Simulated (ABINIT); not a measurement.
# CeSnS3 (Pm-3m): zone-centre phonons

Aim: the zone-centre modes of CeSnS3 (Pm-3m).

Main program and level: ABINIT 10.8.3; DFT PBE, scalar-relativistic, plane waves, PseudoDojo norm-conserving, 4f in core pseudopotentials.

The structure was built from a prototype and need not be the compound's stable phase.

## Step 1: Set-up

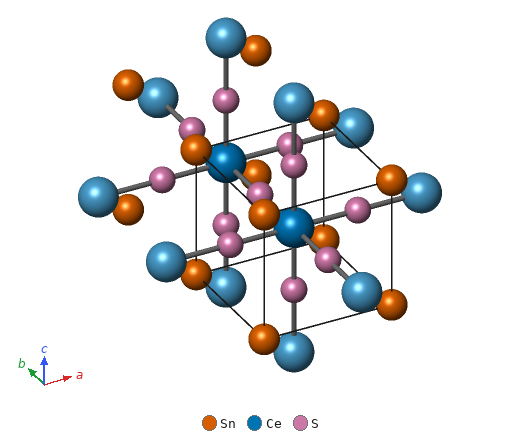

The cell as given, from a free direction (tin orange, cerium blue, sulfur pink). 1×2×1 cells are drawn. Some periodic images of atoms are drawn too.

As a file:

```cif
data_structure
_symmetry_space_group_name_H-M 'P 1'
_symmetry_Int_Tables_number 1
_cell_length_a 5.3116
_cell_length_b 5.3116
_cell_length_c 5.3116
_cell_angle_alpha 90.000
_cell_angle_beta 90.000
_cell_angle_gamma 90.000
_cell_volume 149.86
loop_
_atom_site_label
_atom_site_type_symbol
_atom_site_fract_x
_atom_site_fract_y
_atom_site_fract_z
_atom_site_occupancy
Sn1 Sn 0.00000 0.00000 0.00000 1
Ce2 Ce 0.50000 0.50000 0.50000 1
S3 S 0.50000 0.50000 0.00000 1
S4 S 0.50000 0.00000 0.50000 1
S5 S 0.00000 0.50000 0.50000 1
```

## Step 2: A probe with smearing

A first run with smearing and empty bands tells whether the crystal has a gap, which decides between fixed occupations and smearing later on.

File probe.abi:

```
# ground state
tolvrs 1.0d-08
prtden 1
prtwf 1

# basis, mesh and filling
ecut 32.0
ngkpt 4 4 4
nshiftk 1
shiftk 0.0 0.0 0.0
istwfk *1
occopt 7
tsmear 0.005
nband 30
nstep 100
diemac 9.0
prtebands 0
prtgsr 0
useylm 1

# cell and atoms
acell 10.03746928 10.03746928 10.03746928
rprim 
    1.0 0.0 0.0
    0.0 1.0 0.0
    0.0 0.0 1.0
ntypat 3
znucl 50 58 16
natom 5
typat 1 2 3 3 3
xred 
    0.0 0.0 0.0
    0.5 0.5 0.5
    0.5 0.5 0.0
    0.5 0.0 0.5
    0.0 0.5 0.5
pp_dirpath "./pseudo"
pseudos "Sn.upf, Ce.upf, S.upf"
```

Run with:

```
OMP_NUM_THREADS=1 mpirun -n 4 abinit probe.abi > probe.log
```

Numbers of over 12 decimals in the logs are rounded to 6 here.

probe.abo, the main output file:

```text
[banners, grids, parts of the stress and lines that vanish by symmetry left out]
- input  file    -> probe.abi
- output file    -> probe.abo
- root for input  files -> probei
[...]
Symmetries : space group Pm -3 m (#221); Bravais cP (primitive cubic)
[...]
mpw =        8778          nfft =      157464          nkpt =          10
[...]
== DATASET  1 ==================================================================
[...]
cutoff_energies: {ecut:  32.0, pawecutdg:  -1.0, }
[...]
ETOT  1  -146.57810597737    -1.466E+02 3.451E-01 2.832E+03
 ETOT  2  -147.53447604115    -9.564E-01 1.132E-02 4.795E+02
 ETOT  3  -147.60799507533    -7.352E-02 1.688E-03 5.158E+01
 ETOT  4  -147.61395781544    -5.963E-03 2.000E-03 2.023E+00
 ETOT  5  -147.61410029041    -1.425E-04 1.056E-03 8.075E-02
[...]
ETOT  9  -147.61410764763    -3.550E-09 1.972E-04 1.029E-05
 ETOT 10  -147.61410764855    -9.202E-10 2.269E-04 6.652E-09
 At SCF step   10       vres2   =  6.65E-09 < tolvrs=  1.00E-08 =>converged.
[...]
sigma(1 1)= -1.30729052E-04  sigma(3 2)=  0.00000000E+00
  sigma(2 2)= -1.30729052E-04  sigma(3 1)=  0.00000000E+00
  sigma(3 3)= -1.30729052E-04  sigma(2 1)=  0.00000000E+00
[...]
convergence: {deltae: -9.202E-10, res2:  6.652E-09, residm:  2.269E-04, diffor: null, }
etotal    :  -1.47614108E+02
[...]
sigma(1 1)= -1.30729052E-04  sigma(3 2)=  0.00000000E+00
  sigma(2 2)= -1.30729052E-04  sigma(3 1)=  0.00000000E+00
  sigma(3 3)= -1.30729052E-04  sigma(2 1)=  0.00000000E+00
[...]
- sigma(1 1)= -3.84618149E+00  sigma(3 2)=  0.00000000E+00
- sigma(2 2)= -3.84618149E+00  sigma(3 1)=  0.00000000E+00
- sigma(3 3)= -3.84618149E+00  sigma(2 1)=  0.00000000E+00
[...]
fcart     -0.0000000000E+00 -0.0000000000E+00 -0.0000000000E+00
           strten     -1.3072905175E-04 -1.3072905175E-04 -1.3072905175E-04
================================================================================

[key lines of the parts left out:]
pressure_GPa:   3.8462E+00
```

It took 31 s on 4 MPI ranks of Arm Neoverse V2, shared host; 2 min of CPU time.

Read from the output:

* volume per atom: 29.97 Å³
* pressure: 3.846 GPa
* gap on the k-mesh: 0 eV

No gap opens on this mesh, so smearing is kept; the printed pressure holds the stress of the finite basis too.

## Step 3: Rough relaxation

The typed start is rough, so a first relaxation with smearing and loose thresholds takes it towards rest cheaply.

File prerelax.abi:

```
# relaxation
ionmov 2
optcell 2
dilatmx 1.15
chkdilatmx 0
ntime 40
tolmxf 3.0d-04
tolvrs 1.0d-10
prtwf 0
prtden 0
chksymtnons 0

# basis, mesh and filling
ecut 32.0
ecutsm 3.0
ngkpt 4 4 4
nshiftk 1
shiftk 0.0 0.0 0.0
istwfk *1
occopt 7
tsmear 0.005
nband 30
nstep 100
diemac 1000000.0
prtebands 0
prtgsr 0
useylm 1

# cell and atoms
acell 10.03746928 10.03746928 10.03746928
rprim 
    1.0 0.0 0.0
    0.0 1.0 0.0
    0.0 0.0 1.0
ntypat 3
znucl 50 58 16
natom 5
typat 1 2 3 3 3
xred 
    0.0 0.0 0.0
    0.5 0.5 0.5
    0.5 0.5 0.0
    0.5 0.0 0.5
    0.0 0.5 0.5
pp_dirpath "./pseudo"
pseudos "Sn.upf, Ce.upf, S.upf"
```

Run with:

```
OMP_NUM_THREADS=1 mpirun -n 4 abinit prerelax.abi > prerelax.log
```

prerelax.abo, the main output file:

```text
[banners, grids, parts of the stress and lines that vanish by symmetry left out]
- input  file    -> prerelax.abi
- output file    -> prerelax.abo
- root for input  files -> prerelaxi
[...]
Symmetries : space group Pm -3 m (#221); Bravais cP (primitive cubic)
[...]
mpw =       13333          nfft =      216000          nkpt =          10
[...]
== DATASET  1 ==================================================================
[...]
cutoff_energies: {ecut:  32.0, pawecutdg:  -1.0, }
[...]
ETOT  1  -146.69243659596    -1.467E+02 3.043E-01 3.633E+03
 ETOT  2  -147.59230862004    -8.999E-01 6.619E-03 1.459E+02
 ETOT  3  -147.60998190978    -1.767E-02 1.919E-03 3.795E+01
 ETOT  4  -147.61303170887    -3.050E-03 9.678E-04 6.800E-01
 ETOT  5  -147.61307932639    -4.762E-05 6.824E-04 3.183E-02
[...]
At SCF step   11       vres2   =  6.58E-11 < tolvrs=  1.00E-10 =>converged.
[...]
ETOT 10  -147.61901485724     5.201E-12 1.793E-04 2.303E-11
 At SCF step   10       vres2   =  2.30E-11 < tolvrs=  1.00E-10 =>converged.
[...]
sigma(1 1)= -1.33867689E-06  sigma(3 2)=  0.00000000E+00
  sigma(2 2)= -1.33867689E-06  sigma(3 1)=  0.00000000E+00
  sigma(3 3)= -1.33867689E-06  sigma(2 1)=  0.00000000E+00
[...]
convergence: {deltae:  5.201E-12, res2:  2.303E-11, residm:  1.793E-04, diffor: null, }
etotal    :  -1.47619015E+02
[...]
At Broyd/MD step   4, gradients are converged :
[...]
sigma(1 1)= -1.33867689E-06  sigma(3 2)=  0.00000000E+00
  sigma(2 2)= -1.33867689E-06  sigma(3 1)=  0.00000000E+00
  sigma(3 3)= -1.33867689E-06  sigma(2 1)=  0.00000000E+00
[...]
- sigma(1 1)= -3.93852340E-02  sigma(3 2)=  0.00000000E+00
- sigma(2 2)= -3.93852340E-02  sigma(3 1)=  0.00000000E+00
- sigma(3 3)= -3.93852340E-02  sigma(2 1)=  0.00000000E+00
[...]
fcart     -0.0000000000E+00 -0.0000000000E+00 -0.0000000000E+00
           strten     -1.3386768949E-06 -1.3386768949E-06 -1.3386768949E-06
================================================================================

[key lines of the parts left out:]
pressure_GPa:   3.9385E-02
Total energy (etotal) [Ha]= -1.47619014857242E+02
```

Elapsed: 2.8 min, on 4 MPI ranks.

Relaxation path:

| step | energy less that of the first step (eV) | largest force (eV/Å) | volume (Å³) |
| --- | --- | --- | --- |
| 1 | 0.0000 | 0.0000 | 149.86 |
| 2 | -0.0440 | 0.0000 | 151.74 |
| 3 | -0.1598 | 0.0000 | 162.13 |
| 4 | -0.1615 | 0.0000 | 163.48 |

| conventional cell, symmetrised | before | after | change |
| --- | --- | --- | --- |
| a (Å) | 5.312 | 5.468 | +2.9 % |
| b (Å) | 5.312 | 5.468 | +2.9 % |
| c (Å) | 5.312 | 5.468 | +2.9 % |
| volume (Å³/atom) | 29.97 | 32.70 | +9.1 % |

Final coordinates:

```xyz
5
Lattice="5.4679 0.0000 0.0000 0.0000 5.4679 0.0000 0.0000 0.0000 5.4679" Properties=species:S:1:pos:R:3 pbc="T T T"
Sn    0.0000    0.0000    0.0000
Ce    2.7339    2.7339    2.7339
S     2.7339    2.7339    0.0000
S     2.7339    0.0000    2.7339
S     0.0000    2.7339    2.7339
```

This step gave:

```yaml
volume_per_atom: 32.70 Å³
pressure: 0.03939 GPa
```

The volume changes by +9.1 % in this run and stands +9.1 % from the first cell.

## Step 4: Relaxation

The harmonic expansion needs vanishing forces, and a free crystal bears no stress, so cell and atoms are brought to rest. Stress is more sensitive to the basis than forces are: the last 3 Ha under the cutoff are smoothed with ecutsm, and the cutoff is raised above that of the later runs.

File relax.abi:

```
# relaxation
ionmov 2
optcell 2
dilatmx 1.08
ntime 40
tolmxf 1.0d-05
tolvrs 1.0d-14
prtwf 0
prtden 0
chksymtnons 0

# basis, mesh and filling
ecut 40.0
ecutsm 3.0
ngkpt 4 4 4
nshiftk 1
shiftk 0.0 0.0 0.0
istwfk *1
occopt 7
tsmear 0.01
nband 30
nstep 100
diemac 1000000.0
prtebands 0
prtgsr 0
useylm 1

# cell and atoms
acell 10.33280807 10.33280807 10.33280807
rprim 
    1.0 0.0 0.0
    0.0 1.0 0.0
    0.0 0.0 1.0
ntypat 3
znucl 50 58 16
natom 5
typat 1 2 3 3 3
xred 
    0.0 0.0 0.0
    0.5 0.5 0.5
    0.5 0.5 0.0
    0.5 0.0 0.5
    0.0 0.5 0.5
pp_dirpath "./pseudo"
pseudos "Sn.upf, Ce.upf, S.upf"
```

Run with:

```
OMP_NUM_THREADS=1 mpirun -n 4 abinit relax.abi > relax.log
```

relax.abo, the main output file:

```text
[banners, grids, parts of the stress and lines that vanish by symmetry left out]
- input  file    -> relax.abi
- output file    -> relax.abo
- root for input  files -> relaxi
[...]
Symmetries : space group Pm -3 m (#221); Bravais cP (primitive cubic)
[...]
mpw =       16831          nfft =      262144          nkpt =          10
[...]
== DATASET  1 ==================================================================
[...]
cutoff_energies: {ecut:  40.0, pawecutdg:  -1.0, }
[...]
ETOT  1  -146.32513603788    -1.463E+02 4.129E-01 4.792E+03
 ETOT  2  -147.59190859139    -1.267E+00 6.970E-03 2.365E+02
 ETOT  3  -147.61922242210    -2.731E-02 1.119E-03 5.829E+01
 ETOT  4  -147.62312563193    -3.903E-03 1.284E-03 1.172E+00
 ETOT  5  -147.62321718290    -9.155E-05 4.963E-04 8.879E-02
[...]
At SCF step   15       vres2   =  4.03E-15 < tolvrs=  1.00E-14 =>converged.
[...]
sigma(1 1)= -6.50795802E-06  sigma(3 2)=  0.00000000E+00
  sigma(2 2)= -6.50795802E-06  sigma(3 1)=  0.00000000E+00
  sigma(3 3)= -6.50795802E-06  sigma(2 1)=  0.00000000E+00
[...]
convergence: {deltae:  1.492E-11, res2:  4.030E-15, residm:  4.446E-05, diffor: null, }
etotal    :  -1.47623223E+02
[...]
ETOT  1  -147.62322029299    -1.476E+02 2.876E-05 8.302E-02
[...]
At SCF step   11       vres2   =  2.89E-15 < tolvrs=  1.00E-14 =>converged.
[...]
sigma(1 1)= -5.74236003E-06  sigma(3 2)=  0.00000000E+00
  sigma(2 2)= -5.74236003E-06  sigma(3 1)=  0.00000000E+00
  sigma(3 3)= -5.74236003E-06  sigma(2 1)=  0.00000000E+00
[...]
convergence: {deltae:  4.206E-12, res2:  2.892E-15, residm:  2.527E-06, diffor: null, }
etotal    :  -1.47623226E+02
[...]
ETOT  1  -147.62288976519    -1.476E+02 1.224E-05 4.701E+00
[...]
ETOT 11  -147.62324051071     5.230E-12 1.134E-06 1.592E-13
 ETOT 12  -147.62324051072    -5.912E-12 1.234E-06 5.485E-15
 At SCF step   12       vres2   =  5.49E-15 < tolvrs=  1.00E-14 =>converged.
[...]
sigma(1 1)= -2.75083601E-08  sigma(3 2)=  0.00000000E+00
  sigma(2 2)= -2.75083601E-08  sigma(3 1)=  0.00000000E+00
  sigma(3 3)= -2.75083601E-08  sigma(2 1)=  0.00000000E+00
[...]
convergence: {deltae: -5.912E-12, res2:  5.485E-15, residm:  1.234E-06, diffor: null, }
etotal    :  -1.47623241E+02
[...]
At Broyd/MD step   3, gradients are converged :
[...]
sigma(1 1)= -2.75083601E-08  sigma(3 2)=  0.00000000E+00
  sigma(2 2)= -2.75083601E-08  sigma(3 1)=  0.00000000E+00
  sigma(3 3)= -2.75083601E-08  sigma(2 1)=  0.00000000E+00
[...]
- sigma(1 1)= -8.09323895E-04  sigma(3 2)=  0.00000000E+00
- sigma(2 2)= -8.09323895E-04  sigma(3 1)=  0.00000000E+00
- sigma(3 3)= -8.09323895E-04  sigma(2 1)=  0.00000000E+00
[...]
fcart     -0.0000000000E+00 -0.0000000000E+00 -0.0000000000E+00
           strten     -2.7508360056E-08 -2.7508360061E-08 -2.7508360058E-08
================================================================================

[key lines of the parts left out:]
pressure_GPa:   8.0932E-04
Total energy (etotal) [Ha]= -1.47623240510717E+02
```

Elapsed: 2.7 min, on 4 MPI ranks; 11 min of CPU time.

Step by step:

| step | energy less that of the first step (eV) | largest force (eV/Å) | volume (Å³) |
| --- | --- | --- | --- |
| 1 | 0.0000 | 0.0000 | 163.48 |
| 2 | -0.0001 | 0.0000 | 163.57 |
| 3 | -0.0005 | 0.0000 | 164.30 |

| conventional cell, symmetrised | before | after | change |
| --- | --- | --- | --- |
| a (Å) | 5.468 | 5.477 | +0.2 % |
| b (Å) | 5.468 | 5.477 | +0.2 % |
| c (Å) | 5.468 | 5.477 | +0.2 % |
| volume (Å³/atom) | 32.70 | 32.86 | +0.5 % |

The relaxed structure:

```xyz
5
Lattice="5.4770 0.0000 0.0000 0.0000 5.4770 0.0000 0.0000 0.0000 5.4770" Properties=species:S:1:pos:R:3 pbc="T T T"
Sn    0.0000    0.0000    0.0000
Ce    2.7385    2.7385    2.7385
S     2.7385    2.7385    0.0000
S     2.7385    0.0000    2.7385
S     0.0000    2.7385    2.7385
```

Numbers from this step:

- volume per atom: 32.86 Å³
- pressure: 8.09e-4 GPa

The volume changes by +0.5 % in this run and stands +9.6 % from the first cell.

## Step 5: Ground state

The response is built on these wavefunctions, so the potential is converged far more tightly than an energy would need. Smearing stays on, as the first look found no gap above 0.3 eV.

File gs.abi:

```
# ground state
tolvrs 1.0d-16
prtden 1
prtwf 1

# basis, mesh and filling
ecut 32.0
ngkpt 4 4 4
nshiftk 1
shiftk 0.0 0.0 0.0
istwfk *1
occopt 7
tsmear 0.01
nband 30
nstep 100
diemac 1000000.0
prtebands 0
prtgsr 0
useylm 1

# cell and atoms
acell 10.35003234 10.35003234 10.35003234
rprim 
    1.0 0.0 0.0
    0.0 1.0 0.0
    0.0 0.0 1.0
ntypat 3
znucl 50 58 16
natom 5
typat 1 2 3 3 3
xred 
    0.0 0.0 0.0
    0.5 0.5 0.5
    0.5 0.5 0.0
    0.5 0.0 0.5
    0.0 0.5 0.5
pp_dirpath "./pseudo"
pseudos "Sn.upf, Ce.upf, S.upf"
```

Run with:

```
OMP_NUM_THREADS=1 mpirun -n 4 abinit gs.abi > gs.log
```

gs.abo, the main output file:

```text
[banners, grids, parts of the stress and lines that vanish by symmetry left out]
- input  file    -> gs.abi
- output file    -> gs.abo
- root for input  files -> gsi
[...]
Symmetries : space group Pm -3 m (#221); Bravais cP (primitive cubic)
[...]
mpw =        9627          nfft =      157464          nkpt =          10
[...]
== DATASET  1 ==================================================================
[...]
cutoff_energies: {ecut:  32.0, pawecutdg:  -1.0, }
[...]
ETOT  1  -146.55966495496    -1.466E+02 3.638E-01 2.515E+03
 ETOT  2  -147.58806444335    -1.028E+00 3.206E-02 1.766E+02
 ETOT  3  -147.61809372833    -3.003E-02 2.697E-03 4.363E+01
 ETOT  4  -147.62270244586    -4.609E-03 1.931E-03 5.473E-01
 ETOT  5  -147.62276461482    -6.217E-05 3.845E-04 1.157E-01
[...]
ETOT 15  -147.62277613225     2.274E-13 6.728E-05 3.125E-15
 ETOT 16  -147.62277613224     2.615E-12 2.445E-05 1.945E-17
 At SCF step   16       vres2   =  1.95E-17 < tolvrs=  1.00E-16 =>converged.
[...]
sigma(1 1)=  7.61656470E-06  sigma(3 2)=  0.00000000E+00
  sigma(2 2)=  7.61656470E-06  sigma(3 1)=  0.00000000E+00
  sigma(3 3)=  7.61656470E-06  sigma(2 1)=  0.00000000E+00
[...]
convergence: {deltae:  2.615E-12, res2:  1.945E-17, residm:  2.445E-05, diffor: null, }
etotal    :  -1.47622776E+02
[...]
sigma(1 1)=  7.61656470E-06  sigma(3 2)=  0.00000000E+00
  sigma(2 2)=  7.61656470E-06  sigma(3 1)=  0.00000000E+00
  sigma(3 3)=  7.61656470E-06  sigma(2 1)=  0.00000000E+00
[...]
- sigma(1 1)=  2.24087070E-01  sigma(3 2)=  0.00000000E+00
- sigma(2 2)=  2.24087070E-01  sigma(3 1)=  0.00000000E+00
- sigma(3 3)=  2.24087070E-01  sigma(2 1)=  0.00000000E+00
[...]
fcart     -0.0000000000E+00 -0.0000000000E+00 -0.0000000000E+00
           strten      7.6165646962E-06  7.6165646963E-06  7.6165646962E-06
================================================================================

[key lines of the parts left out:]
pressure_GPa:  -2.2409E-01
```

It took 49 s on 4 MPI ranks; 3.3 min of CPU time.

This step gave:

- pressure: -0.2241 GPa

The cell stands at -0.22 GPa: the relaxation ran with a smoothed and higher cutoff, and the difference is a stress of the finite basis.

(Continued in part 2 of 4.)

[Host names and launcher messages were left out of these logs when they were recorded.]

[Logs are printed without paths, hosts, clocks, repeated set-up lines and the standing remarks that a program may print on its own settings, such as how far it seeks lower states.]

[Hosts, paths, dates, database ids (printed as entryN), source tags and the programs' standing remarks are cut or masked in the printed files.]
